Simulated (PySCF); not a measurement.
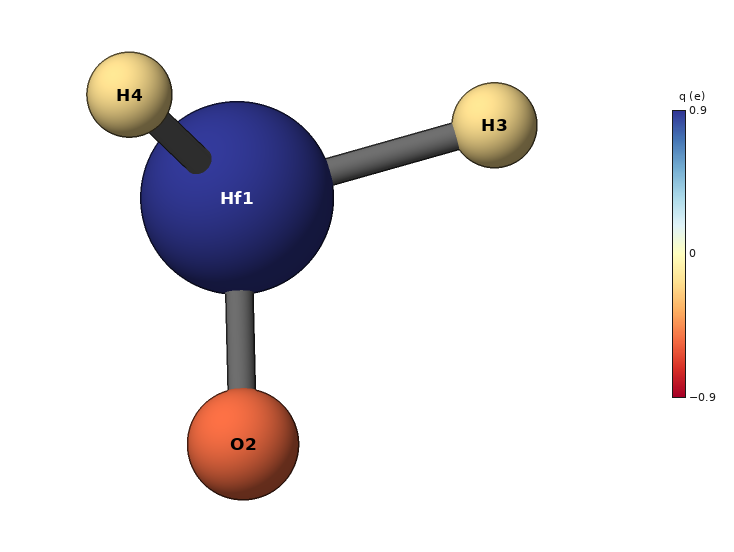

Atoms are coloured by their Mulliken charges. The species is neutral and a spin singlet. The geometry was computed by an optimisation with PBE0/def2-TZVP with core potentials. Method: RKS-based PBE0, Hf def2-TZVP with ECP60, O def2-TZVP, H def2-TZVP; scalar-relativistic core potentials; density fitting (PySCF 2.14.0).

Give the Mulliken charges atom by atom.

```
atom  value (e)
 Hf1       0.89
  O2      −0.54
  H3      −0.18
  H4      −0.18
```

Mulliken values depend strongly on the basis set and can even reverse the polarity of a bond. The search tried a few shapes and spins; others may lie lower.

Time and hardware: the PySCF run behind this (4 atoms in its input) took 16 s on 4 threads (processor not recorded).
